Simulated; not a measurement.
# C$_{2}$H$_{10}$BNSi···NH$_{3}$: what the fields show

```xyz
19

B     0.1236   -0.9393   -0.3124
N    -0.6619    1.0864    2.4086
H    -1.5121    1.4685    2.7862
H     0.0787    1.7306    2.6273
C     1.4491   -0.0607   -0.4370
H     1.9258   -0.2715   -1.4020
H     1.2102    1.0052   -0.4296
H     2.1984   -0.2415    0.3383
C    -1.1845   -0.4921   -1.1017
H    -1.9657   -1.2562   -1.1410
H    -1.6013    0.3883   -0.6021
H    -0.9514   -0.1910   -2.1276
N     0.1168   -2.1409    0.4554
H    -0.7479   -2.6486    0.4473
Si    1.3843   -2.8573    1.4123
H     0.8694   -4.1489    1.9268
H     2.6128   -3.1078    0.6243
H     1.7618   -2.0119    2.5722
H    -0.4702    0.2337    2.9061
```

The calculation used RHF/def2-SVP.

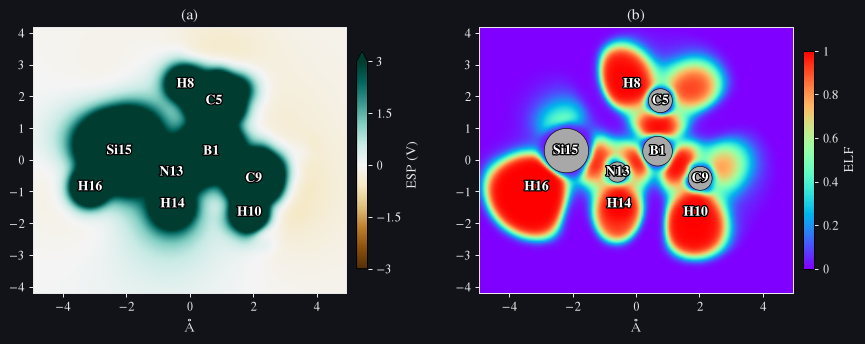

Figure 1. (a) molecular electrostatic potential; (b) electron localisation function on the plane of atoms B1, N13 and Si15. Grey discs cover the atomic cores in the ELF map.

### Interpret the plot.

The section cuts through B, C, H, N and Si sites.
B–N (1.43 Å): the ELF peaks at about 0.95 between the atoms: a shared but strongly polarised pair.
C–B (1.59 Å): the ELF peaks at about 1 between the atoms: localised, covalent bonding.
Si–N (1.74 Å): the ELF peaks at about 0.95 between the atoms; a shared but strongly polarised pair.
N–H (1.00 Å): the ELF climbs to about 1 towards the hydrogen, as it does in any bond to H; a covalent bond by its length.
C–H (1.09 Å): the ELF climbs to about 1 towards the hydrogen (a covalent bond by its length).
Outside the dense part of the complex the potential is most negative (−0.5 V) near C9.

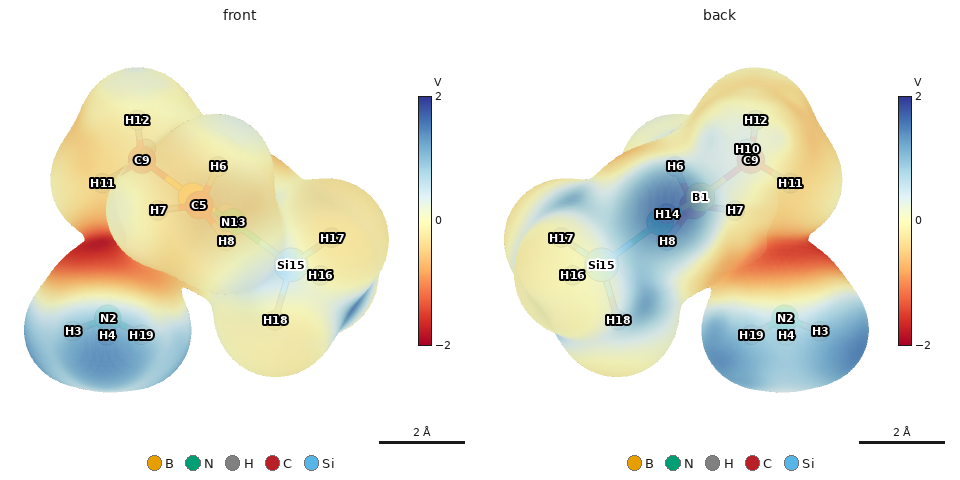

Figure 2. The electrostatic potential painted on the density surface at 0.002 e/bohr³, seen from the front and from behind; the colour scale runs from red (negative) to blue (positive).

### Which sites attract a positive test charge, and which a negative one?

A positive charge is drawn to the negative regions and a negative charge to the positive ones. The most negative region (about −1.7 V) lies over N2, the most positive (about +1.6 V) over H14. N2 is a likely acceptor of a hydrogen bond.

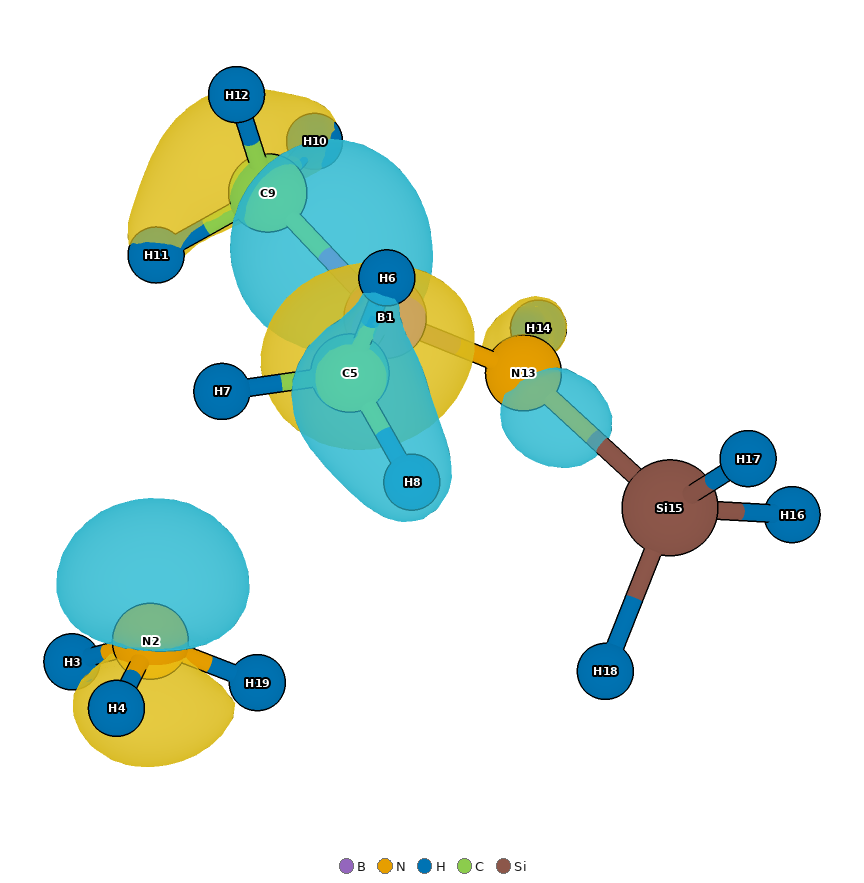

Figure 3. The HOMO−1 at ±0.15 Å⁻³ᐟ² (yellow and cyan are the two phases), seen at a tilt.

### Describe this orbital and give its energy.

It lies mainly on N2 (about 25 %), C9 (about 20 %), C5 (about 15 %) and B1 (about 15 %). Its energy is −11.53 eV.

The run behind this (19 atoms in its input) needed 38 s of wall time on 4 threads of Arm Neoverse V1, with a peak memory of 0.43 GiB. The command was `dft run input.yaml --threads 4 --pin off --max-ram 5120MiB --backend cpu --events-out ev --progress --plain --runs-dir out`. The host was shared, and the program was a development build.
